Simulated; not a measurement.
C$_{2}$H$_{4}$AlNO: several calculations on one system

**1. Relaxation**

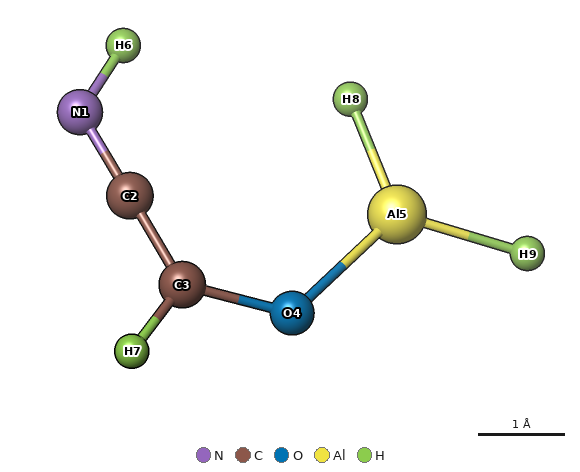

This is the input geometry for a relaxation of C$_{2}$H$_{4}$AlNO. The picture is a ball-and-stick view, seen at a tilt.

The run was meant to prepare an end point of a later path (hydrogen shift) calculation, from a guessed geometry; whether the relaxed structure still is that end point isn't judged here.

Level of theory: RKS PBE0-D4/def2-SVP.

Input file:
```yaml
crystal:
  periodic: [false, false, false]
  atoms:
    - { symbol: "N", position_ang: [0.2366, 1.8197, -1.3011] }
    - { symbol: C, position_ang: [0.7299, 0.7844, -0.9217] }
    - { symbol: C, position_ang: [1.2627, -0.3207, -0.5309] }
    - { symbol: O, position_ang: [0.7491, -1.184, 0.381] }
    - { symbol: Al, position_ang: [-1.0118, -0.9833, 1.1553] }
    - { symbol: H, position_ang: [-0.7586, 2.1436, -0.9626] }
    - { symbol: H, position_ang: [2.3035, -0.5727, -0.8905] }
    - { symbol: H, position_ang: [-1.8574, 0.3278, 0.8249] }
    - { symbol: H, position_ang: [-1.5655, -2.061, 2.2286] }
basis:
  gaussian: { orbitals: def2-SVP }
hamiltonian:
  xc: pbe0
  dispersion: d4
relax:
  f_tol: 0.02
  max_steps: 50
output:
  orbitals: {}
```

Command:
```bash
dft run input.yaml --threads 2 --pin off --max-ram 3072MiB --backend cpu --events-out ev --progress --plain --runs-dir out
```

> Where does the relaxation end?

The atom that moves furthest after the best rigid fit is H6 (1.01 Å). By element the largest moves are H 1.01 Å, N 0.51 Å, O 0.35 Å, C 0.21 Å, Al 0.20 Å. Some distances before and after: O4–Al5 1.934 → 1.713 Å, N1–H6 1.100 → 1.028 Å, Al5–H9 1.619 → 1.578 Å, C2–C3 1.288 → 1.324 Å. Among the angles between lasting bonds that change: C3–O4–Al5 123.2° → 140.6°, C2–N1–H6 121.7° → 114.2°, N1–C2–C3 179.3° → 172.1°. The energy falls by 197.0 kJ/mol in 13 accepted moves (15 points after the start). The largest force component goes from 3.9 to 0.016 eV/Å. The line search rejected the trial steps at points 8, 14 of the run, counted from 0. The run took 29 s on 2 threads of Intel(R) Xeon(R) Platinum 8488C (Sapphire Rapids), on a shared host, peak memory 0.2 GiB.

The structure at the end:

```xyz
9

N     0.4838    2.1614   -1.0147
C     0.7110    0.9677   -0.8173
C     1.0688   -0.2596   -0.4736
O     0.4422   -1.0233    0.4472
Al   -1.0454   -1.1280    1.2906
H    -0.1839    2.3434   -1.7745
H     1.9326   -0.7129   -0.9704
H    -2.2219   -0.1406    0.9018
H    -1.0988   -2.2543    2.3938
```

The end point in the same view:

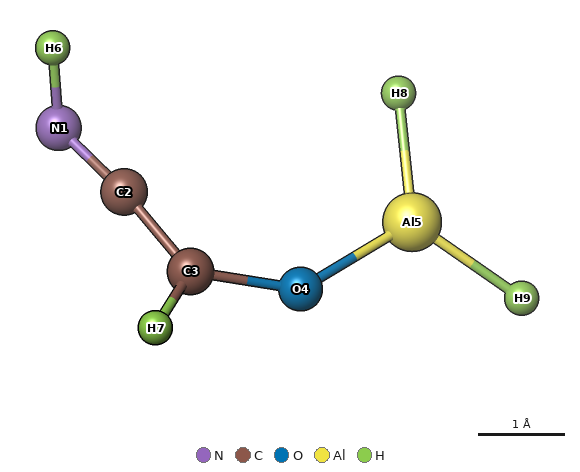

**2. Relaxation**

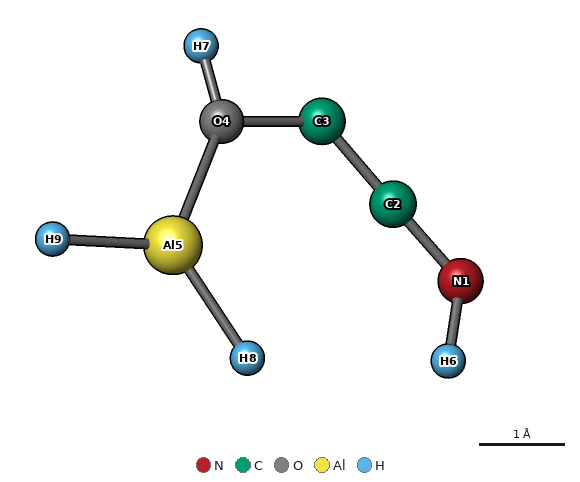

Starting structure of C2H4AlNO. The picture is a ball-and-stick view, seen at a tilt.

The run was meant to prepare an end point of a later path (hydrogen shift) calculation, from a guessed geometry; whether the relaxed structure still is that end point isn't judged here.

Method: RKS PBE0-D4/def2-SVP.

Input
```yaml
crystal:
  periodic: [false, false, false]
  atoms:
    - { symbol: "N", position_ang: [0.2366, 1.8197, -1.3011] }
    - { symbol: C, position_ang: [0.7299, 0.7844, -0.9217] }
    - { symbol: C, position_ang: [1.2627, -0.3207, -0.5309] }
    - { symbol: O, position_ang: [0.7491, -1.184, 0.381] }
    - { symbol: Al, position_ang: [-1.0118, -0.9833, 1.1553] }
    - { symbol: H, position_ang: [-0.7586, 2.1436, -0.9626] }
    - { symbol: H, position_ang: [1.56746, -1.74092, 0.36597] }
    - { symbol: H, position_ang: [-1.8574, 0.3278, 0.8249] }
    - { symbol: H, position_ang: [-1.5655, -2.061, 2.2286] }
basis:
  gaussian: { orbitals: def2-SVP }
hamiltonian:
  xc: pbe0
  dispersion: d4
relax:
  f_tol: 0.02
  max_steps: 50
output:
  orbitals: {}
```

Command:
```bash
dft run input.yaml --threads 2 --pin off --max-ram 3072MiB --backend cpu --events-out ev --progress --plain --runs-dir out
```

> Predict the outcome.

Over 35 accepted moves (39 points after the start) the energy falls by 91.7 kcal/mol. The largest force component goes from 3.6 to 0.013 eV/Å. The line search rejected the trial steps at points 4, 8, 26, 29 of the run, counted from 0. H8 moves most after the best rigid fit: 1.91 Å. Largest moves by element: H 1.91 Å, C 1.51 Å, N 0.87 Å, O 0.78 Å, Al 0.17 Å. Among the contacts that change: C3–Al5 2.908 → 1.926 Å, O4–Al5 1.934 → 2.059 Å, C3–O4 1.357 → 1.466 Å, N1–H6 1.100 → 1.025 Å. New bonds form, among them: C3–Al5 (2.91 → 1.93 Å). Among the angles between lasting bonds that change: C3–O4–Al5 123.2° → 63.6°, Al5–O4–H7 144.8° → 119.2°, C3–O4–H7 92.0° → 109.9°. Cost: 70 s on 2 threads of Intel(R) Xeon(R) Platinum 8488C (Sapphire Rapids), with other jobs on the host, peak memory 0.2 GiB.

Final geometry:

```xyz
9

N     0.4940    1.4035   -2.0191
C     0.2289    0.7755   -0.9971
C    -0.1246   -0.0278   -0.0251
O     0.8633   -0.6073    0.8893
Al   -1.1121   -1.0305    1.2895
H     0.5765    2.4176   -1.8980
H     1.4022   -1.2626    0.4210
H    -1.6221   -0.3158    2.6073
H    -1.3536   -2.5669    0.9716
```

After the run, drawn alike:

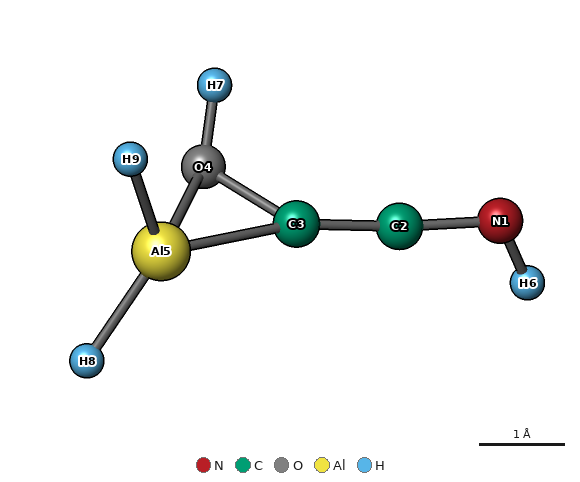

**3. Path**

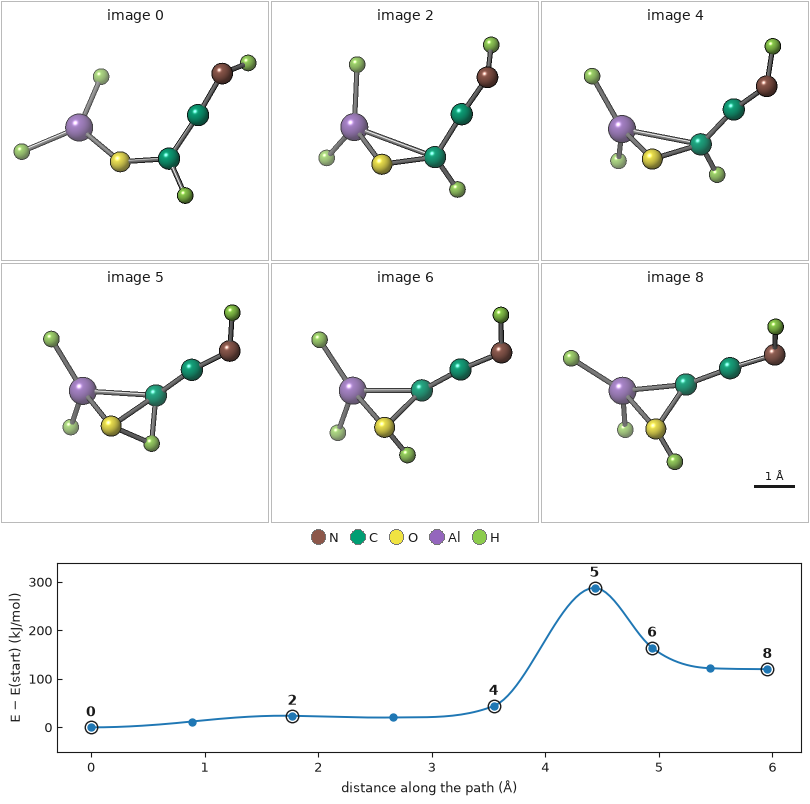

A search for the minimum-energy path of C2H4AlNO by the nudged elastic band. Images are numbered from 0 (start) to 8 (end). A ball-and-stick model, seen at a tilt.

Level of theory: RKS PBE0-D4/def2-SVP. Set-up: 7 movable images; climbing image; force threshold 0.05 eV/Å; iteration limit 60; starting path through a guess of the saddle point.

Read off the barrier and say what moves.

Answer. Forward barrier 287.8 kJ/mol, backward barrier 167.7 kJ/mol, with image 5 at the top; the reaction energy is +120.2 kJ/mol. The path has more than one stage, and so few images may leave a stage unresolved. Breaking: C–H (1.09 → 2.01 Å). Forming: Al–C (2.89 → 1.93 Å), H–O (2.08 → 0.97 Å). The band converged in 40 iterations. The largest component of the band force went from 15 to 0.044 eV/Å. The climbing image converged on the top of the path. Its vibrational analysis gives one imaginary mode (1635i cm⁻¹), as a transition state must have.

Cost: 7.2 min on 2 threads of Intel(R) Xeon(R) Platinum 8488C (Sapphire Rapids) (shared host), peak memory 0.2 GiB.
